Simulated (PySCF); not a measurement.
## C3H8FNSi: excited-state calculation

The run: excited-state calculation of C3H8FNSi. Method and program: TDDFT PBE0/def2-SVPD, vertical, gas phase, core orbitals frozen in the response (PySCF 2.14.0).

The geometry comes from this level: GFN2-xTB.

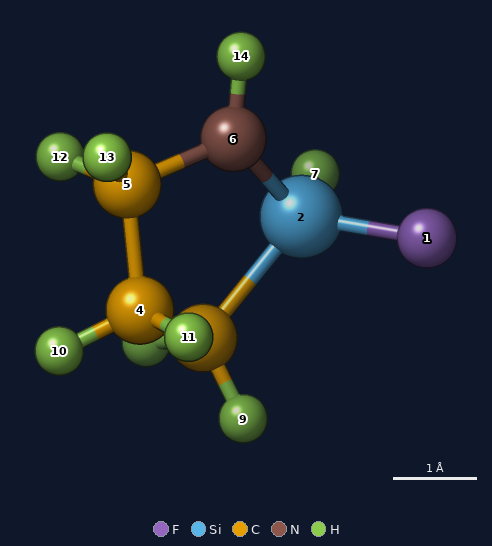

Fig. 1: The input geometry (ball-and-stick view, seen at a tilt; atoms are numbered from 1 in the order of the input).

## Input file
```
{"job": {"kind": "uv", "xc": "PBE0", "basis": "def2-SVPD", "nstates": 6, "ntriplets": 2}, "charge": 0, "multiplicity": 1}
F      0.740573     2.302826     1.346888
Si     0.416459     1.474945    -0.003142
C      1.275571    -0.208507    -0.147260
C      0.191997    -1.206188     0.273925
C     -1.158088    -0.651582    -0.178486
N     -1.132393     0.767204     0.128862
H      0.673822     2.436178    -1.063058
H      1.569810    -0.394073    -1.179911
H      2.167827    -0.322449     0.463631
H      0.363239    -2.201302    -0.138566
H      0.184775    -1.280893     1.361969
H     -1.299502    -0.825494    -1.254771
H     -1.983059    -1.132530     0.355046
H     -2.011709     1.241393     0.012707
```

The first line tells a small driver script what to run in PySCF; the rest is the geometry in Å.

Run as:
```bash
OMP_NUM_THREADS=1 python <driver script> task.json out
```

## Output
```
coarse grid: 11992 points
cycle   1  E = -562.4696819054  dE =  6.100e-01  |g| = 6.098e-01  |ddm| = 4.974e+00
cycle   2  E = -562.3985192568  dE =  7.116e-02  |g| = 8.810e-01  |ddm| = 1.690e+00
cycle   3  E = -562.5460004326  dE = -1.475e-01  |g| = 5.593e-02  |ddm| = 9.199e-01
cycle   4  E = -562.5464449647  dE = -4.445e-04  |g| = 3.105e-02  |ddm| = 1.089e-01
cycle   5  E = -562.5466682124  dE = -2.232e-04  |g| = 5.177e-03  |ddm| = 4.350e-02
cycle   6  E = -562.5466737683  dE = -5.556e-06  |g| = 1.891e-03  |ddm| = 1.298e-02
final grid: 111128 points
cycle   7  E = -562.6158112142  dE = -2.737e-05  |g| = 8.704e-03  |ddm| = 1.044e-01
cycle   8  E = -562.6157927778  dE =  1.844e-05  |g| = 1.249e-02  |ddm| = 2.489e-02
cycle   9  E = -562.6158295610  dE = -3.678e-05  |g| = 8.910e-04  |ddm| = 1.482e-02
cycle  10  E = -562.6158297146  dE = -1.536e-07  |g| = 2.312e-04  |ddm| = 1.215e-03
cycle  11  E = -562.6158297260  dE = -1.135e-08  |g| = 3.653e-05  |ddm| = 5.432e-04
cycle  12  E = -562.6158297262  dE = -2.590e-10  |g| = 1.623e-05  |ddm| = 8.894e-05
```

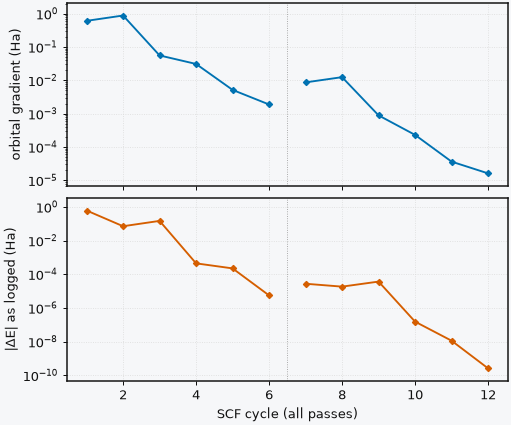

Fig. 2: Convergence of the self-consistent field: orbital gradient and size of the energy change against the SCF cycle. The dotted line marks the change from a coarse to the final integration grid. The first 6 cycles use a coarse grid, the final grid takes over at cycle 7, and the field converges after 12 cycles in all.

```
converged SCF energy = -562.6158297262

Static polarisability (au): isotropic 64.884, principal 57.010 64.857 72.785

Singlet excitations
state   eV       nm        f      main configurations
  1   6.3355    195.7   0.00467   H->L 0.94
  2   6.7885    182.6   0.01753   H->L+1 0.95
  3   7.2092    172.0   0.06295   H->L+2 0.94
  4   7.5104    165.1   0.00426   H->L+3 0.79
  5   7.6464    162.1   0.00507   H->L+4 0.79, H->L+3 0.13
  6   7.7722    159.5   0.04702   H->L+5 0.86

Triplet excitations (Tamm-Dancoff, eV): 6.0804 6.4849
```

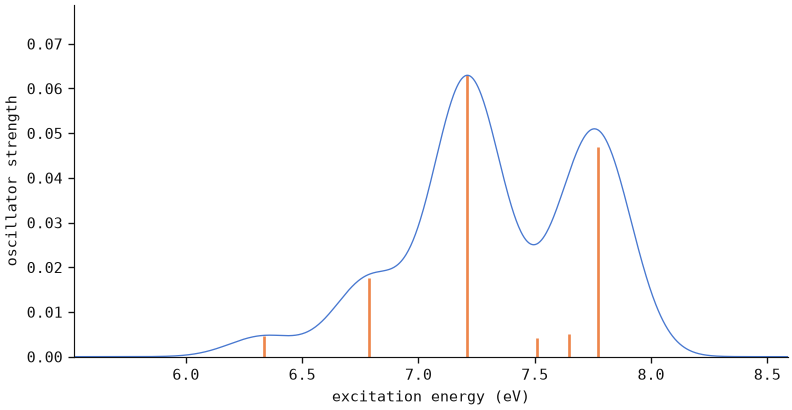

Fig. 3: Computed excitations as sticks (degenerate states added up, dark ones marked on the axis), with a Gaussian envelope of 0.35 eV full width at half maximum, scaled to the tallest. Of the 6 states the lowest lies at 6.34 eV (f = 0.005); the strongest line is at 7.21 eV, or 172 nm (f = 0.063).

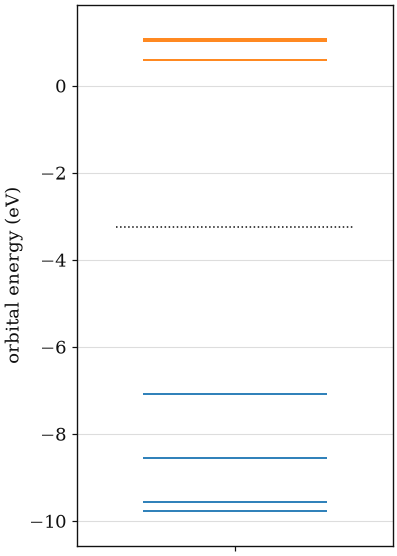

Fig. 4: Orbital energies near the frontier; the dotted line parts filled from empty levels, and levels within 0.02 eV of each other stand side by side. Highest filled −7.08 eV, lowest empty 0.58 eV, 7.66 eV apart.

## Key numbers

```csv
quantity,value
outcome,converged
total energy,−562.615830 hartree
HOMO,−7.08 eV
LUMO,0.58 eV
dipole moment,2.41 D
mean polarisability,64.88 a.u.
lowest singlet excitation,6.34 eV
hardware,"1 CPU thread, shared host"
wall time,18 s
peak memory,0.78 GiB
```

Hardware: one thread of Arm Neoverse V2. The machine was shared with other jobs.
